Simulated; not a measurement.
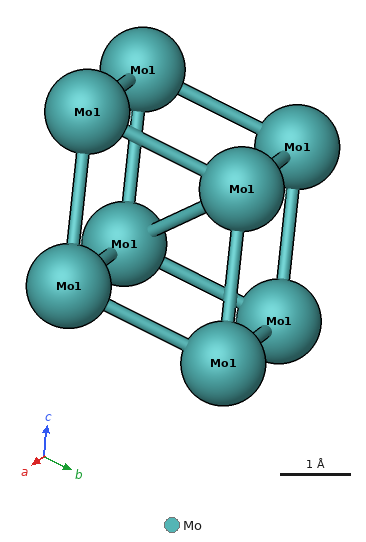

Figure 1. The structure as given in the input (ball-and-stick view of the cell of the calculation, seen slightly off an axis; atoms are numbered from 1 in the order of the input).

Mo: single-point calculation

The run: single-point calculation of Mo (Im-3m, 1 atom in the cell). Method and program: DFT, PBE, PAW with the program's default frozen-core files, scalar-relativistic, no spin polarisation.

Its volume is 0.79 times that of the source entry. It belongs to a series of runs on one base structure; here: volume scaled by 0.785, to set the pressure. Figures and captions count atoms from 1; the log counts them from 0 in places.

The input:
```yaml
crystal:
  lattice:
    - [-1.4579195693, 1.4579195693, 1.4579195693]
    - [1.4579195693, -1.4579195693, 1.4579195693]
    - [1.4579195693, 1.4579195693, -1.4579195693]
  atoms:
    - { symbol: Mo, position: [0.0, 0.0, 0.0] }
kpoints:
  mp_grid: { grid: [18, 18, 18] }
scf:
  occupations: { method: fermi_dirac, width: 0.08 }
hamiltonian:
  xc: pbe
  pseudopotentials: { kind: paw }
output:
  forces: true
  stress: true
  eigenvalues: true
```

Run as:
```bash
dft run input.yaml --threads 1 --pin off --max-ram 3584MiB --backend cpu --events-out ev --progress --plain --runs-dir out
```

Log:
```
Engine: dft, x86_64-unknown-linux-gnu
Pseudopotentials: kind: paw
Pseudopotential: Mo, paw, valence charge 14, recommended cutoff 420 eV (normal), Mo.paw
Functional definition: PBE
  parameter kappa = 0.804
  parameter beta = 0.06672455060314922
  exchange = pbe_x(kappa = kappa, mu = beta*pi^2/3)
  correlation = pbe_c(beta = beta)
Crystal: 1 atoms, lattice volume = 12.395 Å³
Basis set: ecut = 420 eV, 225 PW (Γ), exchange–correlation on 36×36×36 points (8 copies of the dense FFT grid, shifted against one another)
Bands: 11, of which v1, the nominal top of the filled ones, is band 7 counted from 1 (6 counted from 0)
Symmetry: 48 space group operations
Space group: Im-3m (ITA 229), of the structure as read, at distance tolerance 2.3e-5 Å
k-points: 195 of 5832
Non-local potential: Mo, projectors of the file, l = 0: 3, l = 1: 2, l = 2: 2, l = 3: 1
PAW form: soft (Blöchl's): semilocal exchange-correlation on the pseudo side does not see the compensation charge
PAW one-centre angular grid: Mo, 590 points (default); XC on 64 Gauss nodes
Initial density: superposition of atomic densities (neutral atoms: chi_scale 0, normalization atom), corrected by the library's trained network
Initial wavefunctions: pseudopotential atomic-orbital guess
Functional: x = pbe(κ = 0.804, μ = 0.2195149727645171), c = pbe(β = 0.06672455060314922)
SCF iter   1: F=—  HF=-4955.131551 eV  |F-HF|=—  |Δ(HF+E_count)|=         —  Δρ=6.84e-3  dr2=1.48e-3  ethr=1.77e-3  ⟨swp⟩=5.0  Hψ=12721  notcnv=0
preconditioner: auto → none  [metal: Δε(μ)=0.014 eV  Ē_g=10.409 eV  σ=0.080 eV  W_gap=0.04  n_scr=0 (ndim 8)  ℏωp=25.8 eV  f_vac=0.000  D(μ)=0.72/eV (n_scr^D=12)]
SCF iter   2: F=—  HF=-4955.131600 eV  |F-HF|=—  |Δ(HF+E_count)|=   4.89e-5  Δρ=3.30e-3  dr2=3.15e-4  ethr=1.05e-5  ⟨swp⟩=1.8  Hψ=4005  notcnv=0
SCF iter   3: F=—  HF=-4955.131682 eV  |F-HF|=—  |Δ(HF+E_count)|=   8.15e-5  Δρ=2.86e-4  dr2=6.69e-6  ethr=2.25e-6  ⟨swp⟩=1.0  Hψ=2138  notcnv=0
SCF iter   4: F=—  HF=-4955.131680 eV  |F-HF|=—  |Δ(HF+E_count)|=   1.44e-6  Δρ=5.42e-5  dr2=1.10e-7  ethr=4.78e-8  ⟨swp⟩=2.1  Hψ=3428  notcnv=0
iter 5 did not close the SCF: its close was put off for the readings that it lacked (scf_convergence_deferred on its scf_iter line)
SCF iter   5: F=-4955.131680 eV  HF=-4955.131680 eV  |F-HF|=7.13e-9  |Δ(HF+E_count)|=   6.53e-8  Δρ=1.57e-5  dr2=1.07e-8  ethr=7.89e-10  ⟨swp⟩=2.7  Hψ=3434  notcnv=0
SCF iter   6: F=-4955.131680 eV  HF=-4955.131680 eV  |F-HF|=1.37e-10  |Δ(HF+E_count)|=   4.03e-9  Δρ=3.36e-6  dr2=3.42e-10  ethr=7.61e-11  ⟨swp⟩=1.6  Hψ=6772  notcnv=0
SCF 1 converged in 6 iterations: F = -4955.131680 eV  dr2 = 3.42e-10
  greatest PAW one-centre occupation: 0.999 electrons in one spin orbital (limit 2), on the Mo atom at site 0 (counted from 0), in its partial waves of l = 0
```

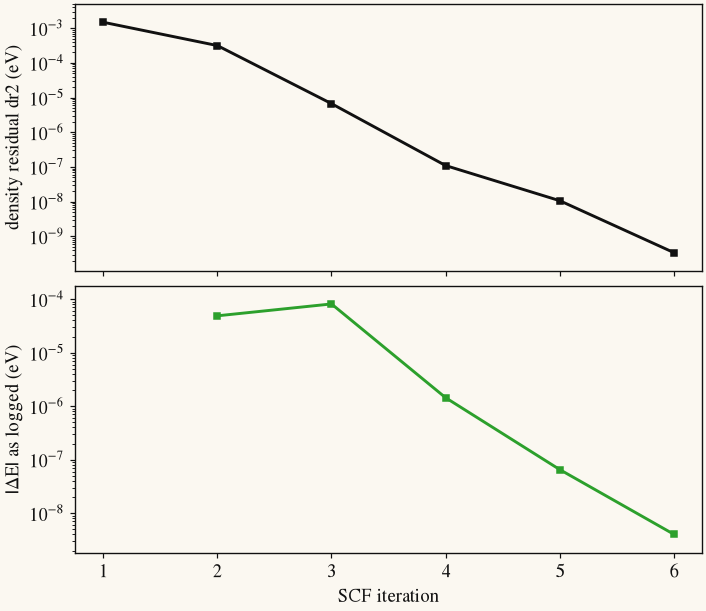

Figure 2. Convergence of the self-consistent field: density residual dr2 and size of the energy change against the SCF iteration. The residual falls at every step.

```
SCF converged after 6 iterations
Free energy (F): -4955.131680 eV
Harris-Foulkes:  -4955.131680 eV  (|F-HF|=1.37e-10)
Internal energy: -4955.116723 eV  (E = F + TS)
E sigma→0 (E₀):  -4955.124201 eV
Entropy (-TS):   -0.014958 eV (-14.958 meV/atom)
Fermi energy:    27.508942 eV
--- Per-component energies (eV) ---
  E_band       = 29.115810
  E_kinetic    = 453.868880
  E_local      = -615.778217  (includes V_loc(G=0)·N_el)
  E_nonlocal   = 145.163899
  E_hartree    = 213.223694
  E_xc         = -187.473232
  E_vxc        = -234.412632  (∫ρ·V_xc dr)
  E_paw        = -3202.858713  (= ΣΔE_a)
  E_vpaw       = -146.173244  (= ΣTr[D̂ρ^β])
  E_aug_tail   = 0.000040  (compensation charges beyond the density's cutoff)
  E_ewald      = -1761.263074
  E_smearing   = -0.014958  (= −TS)
  E_closure    = 0.000000  (closes the sum)
  Σ components = -4955.131680   (vs F -4955.131680, Δ=0.00e0)
--- Forces (eV/Å), atoms counted from 1 ---
  atom   1  Mo     0.00000000    -0.00000000     0.00000000
  max |Σ_I F_I| component: 4.93e-32 eV/Å
--- Stress (GPa, compression-positive) ---
      103.275462      -0.000000       0.000000
       -0.000000     103.275462      -0.000000
       -0.000000      -0.000000     103.275462
  P = ⅓ Tr σ = 103.2755 GPa (1032.755 kbar)
--- Band table (eV; the first three rows and the last of 195) ---
  k-point 0: bands = ["-34.0826", "-6.5486", "-6.5486", "-6.5486", "19.6500", "25.5077", "25.5077", "25.5077", "29.4801", "29.4801", "42.2800"]
  k-point 1: bands = ["-34.0640", "-6.6431", "-6.5764", "-6.5498", "19.8308", "25.3961", "25.4900", "25.6835", "29.2952", "29.4783", "42.4352"]
  k-point 2: bands = ["-34.0100", "-6.9108", "-6.6559", "-6.5535", "20.3310", "25.0894", "25.4179", "26.2032", "28.9104", "29.4834", "42.8371"]
  k-point 194: bands = ["-32.9953", "-8.4261", "-8.4261", "-8.4261", "19.9125", "19.9125", "32.8844", "32.8844", "32.8844", "38.5516", "38.5516"]
```

Summary:

| quantity | value |
| --- | --- |
| outcome | converged |
| space group (tolerance 0.01 Å) | Im-3m (229) |
| electrons treated | 14 |
| free energy | −4955.1317 eV |
| Fermi energy | 27.509 eV |
| pressure | 103.28 GPa |
| largest force (length of the vector) | under 0.001 eV/Å |
| hardware | 1 thread of Intel Xeon (Granite Rapids), 64 GiB of memory available, shared host |
| wall time | 0.83 s |
| peak memory | 0.33 GiB |

Notes:

The cell is under a pressure of 103 GPa at this level, so it is not at its equilibrium volume.
